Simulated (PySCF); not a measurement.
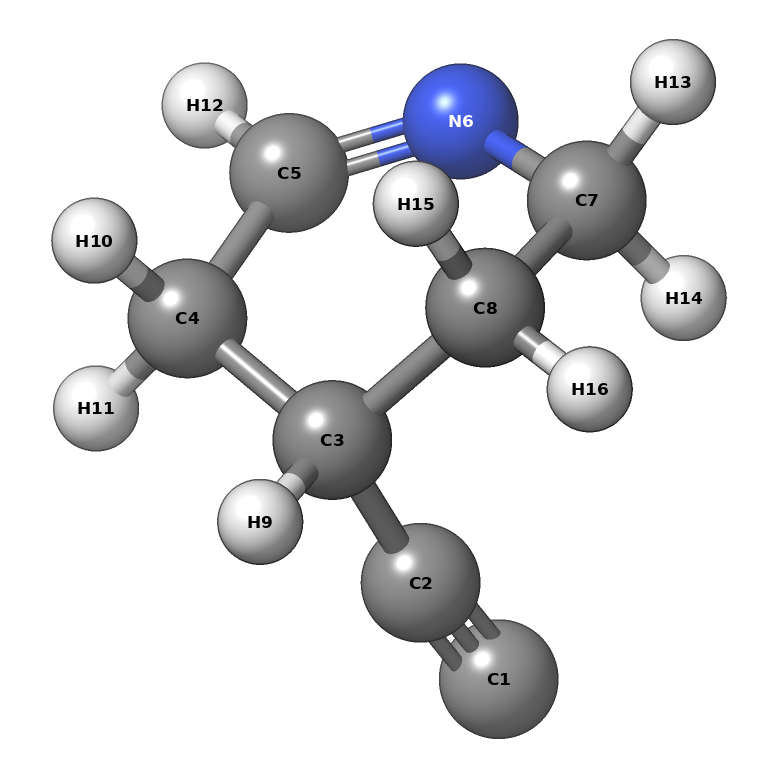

Charge 0, doublet. Computed geometry: GFN2-xTB optimisation. No frequency run is at hand to confirm it as a minimum. Computed with UKS B3LYP, pcH-1 on C H N, non-relativistic (PySCF 2.14.0). Fermi-contact and spin-dipolar terms alone, no spin-orbit part.

Which nucleus has the largest dipolar (anisotropic) hyperfine coupling?

Answer. 13C at C1: principal values −57.8, −53.1, 110.9 MHz.

List the isotropic and dipolar parts for the nuclei with the largest dipolar parts, one of each equivalent set.

| atom | isotope | a_iso (MHz) | dipolar part (MHz) |
| --- | --- | --- | --- |
| C1 | 13C | 921.9 | −57.8, −53.1, 110.9 |
| C2 | 13C | 157.0 | −29.0, −21.2, 50.2 |
| C3 | 13C | 9.3 | −3.2, −3.0, 6.2 |
| H14 | 1H | 0.3 | −2.3, −2.0, 4.3 |
| H11 | 1H | 0.0 | −1.6, −1.2, 2.8 |
| H9 | 1H | 14.2 | −2.5, 0.2, 2.3 |
| H16 | 1H | 0.3 | −1.3, −1.0, 2.4 |
| H13 | 1H | 0.2 | −0.8, −0.6, 1.3 |

The PySCF run behind this (16 atoms in its input) took 89 s of wall time on one thread of Arm Neoverse V1, with a peak memory of 0.98 GiB. The host was shared with other jobs.
